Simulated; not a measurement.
**Single-point calculation, with input and output: CoSi2**

CoSi2 (3 atoms in the cell), computed with DFT, PBE, PAW with the program's default frozen-core files, scalar-relativistic, no spin polarisation.

Its volume is 0.70 times that of the source entry. It belongs to a series of runs on one base structure; here: volume scaled by 0.7, to set the pressure. Figures and captions count atoms from 1; the log counts them from 0 in places.

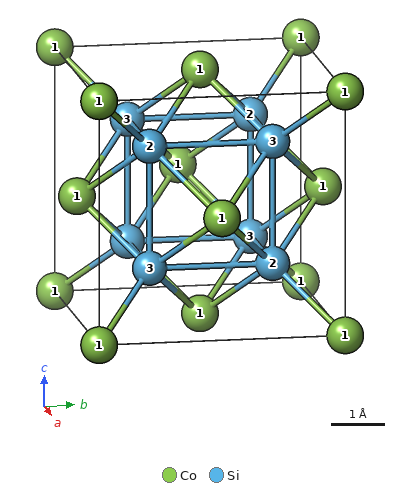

Figure 1. The input geometry (ball-and-stick view of the cell 4 times as large as that of the calculation, set on its symmetry axes, seen slightly off an axis; atoms are numbered from 1 in the order of the input). An atom can appear more than once, as a periodic image. Near neighbours in the periodic cell (some may lie outside the picture): Co has 8 Si at 2.06 Å; Si has 4 Co at 2.06 Å and 6 Si at 2.38 Å.

### Input file
```yaml
crystal:
  lattice:
    - [0.0, 2.379359302, 2.379359302]
    - [2.379359302, 0.0, 2.379359302]
    - [2.379359302, 2.379359302, 0.0]
  atoms:
    - { symbol: Co, position: [0.0, 0.0, 0.0] }
    - { symbol: Si, position: [0.25, 0.25, 0.25] }
    - { symbol: Si, position: [0.75, 0.75, 0.75] }
kpoints:
  mp_grid: { grid: [12, 12, 12] }
scf:
  occupations: { method: fermi_dirac, width: 0.08 }
hamiltonian:
  xc: pbe
  pseudopotentials: { kind: paw }
output:
  forces: true
  stress: true
  eigenvalues: true
  write_density: true
  write_potential: true
  elf: true
  volumetric_format: npy
```

Run as:
```bash
dft run input.yaml --threads 2 --pin off --max-ram 5120MiB --backend cpu --events-out ev --progress --plain --runs-dir out
```

### The program's output
```
Engine: dft, aarch64-unknown-linux-gnu
Pseudopotentials: kind: paw
Pseudopotential: Co, paw, valence charge 17, recommended cutoff 420 eV (normal), Co.paw
Pseudopotential: Si, paw, valence charge 4, recommended cutoff 420 eV (normal), Si.paw
Functional definition: PBE
  parameter kappa = 0.804
  parameter beta = 0.06672455060314922
  exchange = pbe_x(kappa = kappa, mu = beta*pi^2/3)
  correlation = pbe_c(beta = beta)
Crystal: 3 atoms, lattice volume = 26.941 Å³
Basis set: ecut = 420 eV, 531 PW (Γ), exchange–correlation on 48×48×48 points (8 copies of the dense FFT grid, shifted against one another)
Bands: 17, of which v1, the nominal top of the filled ones, is band 13 counted from 1 (12 counted from 0)
Symmetry: 48 space group operations
Space group: Fm-3m (ITA 225), of the structure as read, at distance tolerance 3.0e-5 Å
k-points: 72 of 1728
Non-local potential: Co, projectors of the file, l = 0: 3, l = 1: 2, l = 2: 3, l = 3: 1
Non-local potential: Si, projectors of the file, l = 0: 2, l = 1: 2, l = 2: 2
PAW form: soft (Blöchl's): semilocal exchange-correlation on the pseudo side does not see the compensation charge
PAW one-centre angular grid: Co, 590 points (default); XC on 64 Gauss nodes
PAW one-centre angular grid: Si, 110 points (default); XC on 64 Gauss nodes
Initial density: superposition of atomic densities (neutral atoms: chi_scale 0, normalization atom), corrected by the library's trained network
Initial wavefunctions: pseudopotential atomic-orbital guess
Functional: x = pbe(κ = 0.804, μ = 0.2195149727645171), c = pbe(β = 0.06672455060314922)
SCF iter   1: F=—  HF=-6395.528094 eV  |F-HF|=—  |Δ(HF+E_count)|=         —  Δρ=1.70e-2  dr2=3.92e-2  ethr=1.77e-3  ⟨swp⟩=5.5  Hψ=6465  notcnv=0
preconditioner: auto → Kerker (q_TF=auto, 2.695 Å⁻¹)  [metal: Δε(μ)=0.141 eV  Ē_g=11.003 eV  σ=0.080 eV  W_gap=0.40  n_scr=14 (ndim 8)  ℏωp=29.5 eV  f_vac=0.000  D(μ)=0.67/eV (n_scr^D=0)]
SCF iter   2: F=—  HF=-6395.522238 eV  |F-HF|=—  |Δ(HF+E_count)|=   5.86e-3  Δρ=4.56e-3  dr2=2.74e-3  ethr=1.57e-4  ⟨swp⟩=2.0  Hψ=2080  notcnv=0  defer=12
SCF iter   3: F=—  HF=-6395.521201 eV  |F-HF|=—  |Δ(HF+E_count)|=   1.04e-3  Δρ=1.77e-3  dr2=4.97e-4  ethr=1.10e-5  ⟨swp⟩=1.0  Hψ=1212  notcnv=0  defer=12
SCF iter   4: F=—  HF=-6395.520992 eV  |F-HF|=—  |Δ(HF+E_count)|=   2.08e-4  Δρ=3.59e-4  dr2=2.47e-5  ethr=1.99e-6  ⟨swp⟩=2.1  Hψ=2075  notcnv=0  defer=12
SCF iter   5: F=—  HF=-6395.520981 eV  |F-HF|=—  |Δ(HF+E_count)|=   1.18e-5  Δρ=1.09e-4  dr2=3.02e-6  ethr=9.88e-8  ⟨swp⟩=2.9  Hψ=1920  notcnv=0  defer=12
SCF iter   6: F=—  HF=-6395.520981 eV  |F-HF|=—  |Δ(HF+E_count)|=   1.09e-7  Δρ=3.53e-5  dr2=2.80e-7  ethr=1.21e-8  ⟨swp⟩=2.8  Hψ=2112  notcnv=0  defer=12
SCF iter   7: F=-6395.520981 eV  HF=-6395.520981 eV  |F-HF|=4.45e-9  |Δ(HF+E_count)|=   6.73e-8  Δρ=7.48e-6  dr2=2.03e-8  ethr=4.00e-10  ⟨swp⟩=9.2  Hψ=8258  notcnv=0
SCF 1 converged in 7 iterations: F = -6395.520981 eV  dr2 = 2.03e-8
  greatest PAW one-centre occupation: 1.001 electrons in one spin orbital (limit 2), on the Co atom at site 0 (counted from 0), in its partial waves of l = 1
SCF converged after 7 iterations
Free energy (F): -6395.520981 eV
Harris-Foulkes:  -6395.520981 eV  (|F-HF|=4.45e-9)
Internal energy: -6395.506605 eV  (E = F + TS)
E sigma→0 (E₀):  -6395.513793 eV
Entropy (-TS):   -0.014376 eV (-4.792 meV/atom)
Fermi energy:    19.608362 eV
--- Per-component energies (eV) ---
  E_band       = -146.376063
  E_kinetic    = 583.847050
  E_local      = -3683.318888  (includes V_loc(G=0)·N_el)
  E_nonlocal   = 514.893023
  E_hartree    = 1635.989085
  E_xc         = -286.481388
  E_vxc        = -321.551676  (∫ρ·V_xc dr)
  E_paw        = -2550.948801  (= ΣΔE_a)
  E_vpaw       = -512.216744  (= ΣTr[D̂ρ^β])
  E_aug_tail   = 0.000109  (compensation charges beyond the density's cutoff)
  E_ewald      = -2609.486795
  E_smearing   = -0.014376  (= −TS)
  E_closure    = 0.000000  (closes the sum)
  Σ components = -6395.520981   (vs F -6395.520981, Δ=0.00e0)
--- Forces (eV/Å), atoms counted from 1 ---
  atom   1  Co    -0.00000000    -0.00000000     0.00000000
  atom   2  Si    -0.00000000     0.00000000     0.00000000
  atom   3  Si    -0.00000000     0.00000000    -0.00000000
  max |Σ_I F_I| component: 5.55e-17 eV/Å
--- Stress (GPa, compression-positive) ---
      139.065924       0.000000      -0.000000
        0.000000     139.065924      -0.000000
        0.000000       0.000000     139.065924
  P = ⅓ Tr σ = 139.0659 GPa (1390.659 kbar)
--- Band table (eV; the first three rows and the last of 72) ---
  k-point 0: bands = ["-75.8799", "-39.2983", "-39.2983", "-39.2983", "3.4230", "13.6078", "13.6078", "13.6078", "16.1173", "16.1173", "22.9772", "22.9772", "22.9772", "24.6301", "24.6953", "24.6953", "24.6953"]
  k-point 1: bands = ["-75.8800", "-39.2992", "-39.2984", "-39.2984", "3.5613", "13.4259", "13.6582", "13.6582", "16.0722", "16.0722", "21.6013", "22.6709", "22.6709", "24.4677", "25.1325", "25.1325", "26.0968"]
  k-point 2: bands = ["-75.8800", "-39.3017", "-39.2987", "-39.2987", "3.9726", "12.8853", "13.7891", "13.7891", "15.9842", "15.9842", "19.7368", "22.0064", "22.0064", "24.5054", "25.4564", "25.4564", "26.1399"]
  k-point 71: bands = ["-75.8800", "-39.3075", "-39.3075", "-39.3027", "10.1169", "10.1169", "11.1184", "11.8790", "16.0795", "16.0795", "16.3830", "17.0260", "18.4569", "24.8829", "24.8829", "25.8937", "27.5380"]
```

### File v_z.tsv
```
# z_ang	v_es[eV]	v_tot[eV]
# format = dft-planar-average/11
# xc	pbe
# density_cutoff_ev	1680
# datasets	Co=:simpson_from_first_knot:soft	Si=:simpson_from_first_knot:soft
# lattice	0.000000000	2.379359302	2.379359302
# lattice	2.379359302	0.000000000	2.379359302
# lattice	2.379359302	2.379359302	0.000000000
# sites	3
# site	27	0.000000000	0.000000000	0.000000000
# site	14	1.189679651	1.189679651	1.189679651
# site	14	3.569038953	3.569038953	3.569038953
0.000000	4.414013e-1	-1.506739e1
0.140205	3.914050e-1	-1.505484e1
0.280410	3.770671e-1	-1.486880e1
0.420615	7.002682e-1	-1.419607e1
0.560820	1.520383e0	-1.289277e1
0.701025	2.815540e0	-1.104593e1
0.841231	4.451691e0	-8.870268e0
0.981436	6.197102e0	-6.633904e0
1.121641	7.854701e0	-4.550264e0
1.261846	9.348031e0	-2.664339e0
1.402051	1.069697e1	-9.584460e-1
1.542256	1.174879e1	2.930101e-1
1.682461	1.215199e1	7.370850e-1
1.822666	1.174879e1	2.930101e-1
1.962871	1.069697e1	-9.584460e-1
2.103076	9.348031e0	-2.664339e0
2.243281	7.854701e0	-4.550264e0
2.383487	6.197102e0	-6.633904e0
2.523692	4.451691e0	-8.870268e0
2.663897	2.815540e0	-1.104593e1
2.804102	1.520383e0	-1.289277e1
2.944307	7.002682e-1	-1.419607e1
3.084512	3.770671e-1	-1.486880e1
3.224717	3.914050e-1	-1.505484e1
```

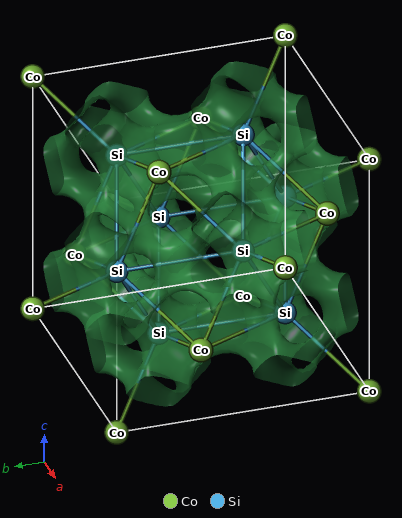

Figure 2. Isosurface of the ELF at 0.55 (green), seen at an oblique angle. Only the valence region is drawn (cores and ρ < 0.01 e/Å³ removed). Sticks mark near contacts. The outline is the cell set on symmetry axes. Along the contacts the grid gives the following. Co–Si (2.06 Å): the ELF is about 0.45 at the midpoint. Si–Si (2.38 Å): the ELF peaks at about 0.70 between the atoms. The fields are those of the smooth PAW valence density.

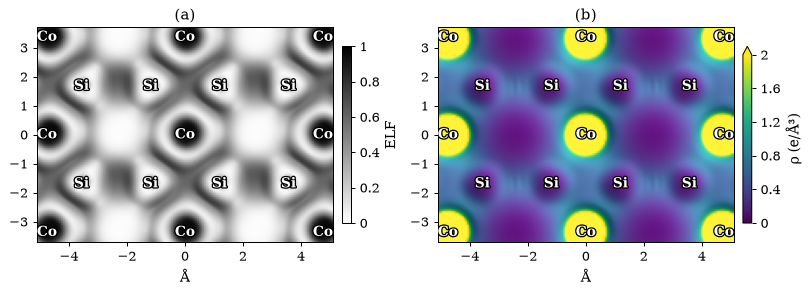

Figure 3. (a) ELF; (b) valence charge density (pseudo) on the (011) plane of the conventional cell. Co–Si (2.06 Å): ρ is about 0.75 e/Å³ halfway; the ELF is about 0.45 at the midpoint. Si–Si (2.38 Å): ρ is about 0.53 e/Å³ halfway, a local maximum along the line; the ELF peaks at about 0.70 between the atoms. Away from the nuclei the density in this plane falls to 0.07 e/Å³ at its lowest. The strong features right at Co lie inside the PAW spheres (semicore, d or f shells) and say nothing about bonding.

### Results in brief

| quantity | value |
| --- | --- |
| outcome | converged |
| space group (tolerance 0.01 Å) | Fm-3m (225) |
| electrons treated | 25 |
| free energy | −6395.5210 eV |
| Fermi energy | 19.608 eV |
| pressure | 139.07 GPa |
| largest force (length of the vector) | under 0.001 eV/Å |
| hardware | 2 threads of Arm Neoverse V2, 24 GiB of memory available, shared host |
| wall time | 1.2 s (CPU time 2.3 s) |
| peak memory | 0.32 GiB |

### Remarks

The run has no spin polarisation, so a magnetic state may lie lower. The cell is under a pressure of 139 GPa at this level, so it is not at its equilibrium volume.
